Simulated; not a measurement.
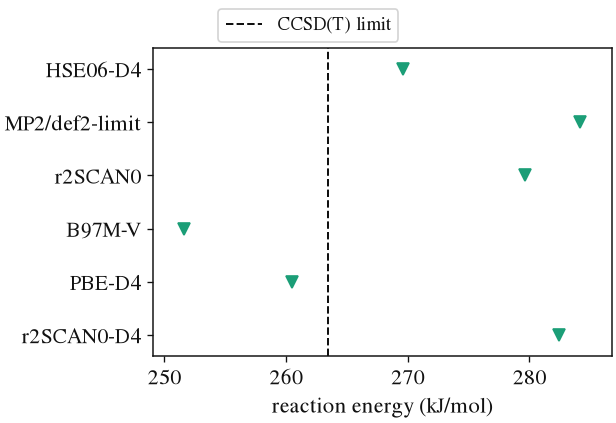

Electronic reaction energy of AlSiNH₈ ([AlH3-][NH2+][SiH3]) → AlNH₆ ([NH3+][AlH3-]) + SiH₂ ([SiH2]) [singlet] (SMILES in brackets) at several levels (functionals in def2-TZVPP unless a basis is named), isolated molecules at PBE0-D4 triple-zeta geometries, minima by their frequencies, no zero-point or thermal terms. The line is frozen-core CCSD(T) at the basis limit (MP2 extrapolated from triple and quadruple zeta, plus CCSD(T) less MP2 in a smaller set). No dispersion term is added to r2SCAN0. The limit lies 8.3 kJ/mol from CCSD(T)/def2-TZVPP, so the line itself is uncertain by a part of that.

**What do zero-point energy and temperature add?**

Zero-point change −9.1 kJ/mol; at 298.15 K and 1 bar the CCSD(T) limit plus thermal terms gives an enthalpy of reaction of 259.6 and a free energy of 216.9 kJ/mol (harmonic PBE0-D4 modes, ideal gas).

**Give the values.**

| level | kJ/mol | less CCSD(T) limit |
| --- | --- | --- |
| HSE06-D4 | 269.6 | 6.2 |
| MP2/def2-limit | 284.2 | 20.7 |
| r2SCAN0 | 279.6 | 16.2 |
| B97M-V | 251.6 | −11.8 |
| PBE-D4 | 260.5 | −3.0 |
| r2SCAN0-D4 | 282.4 | 19.0 |
| CCSD(T) limit | 263.4 | 0.0 |
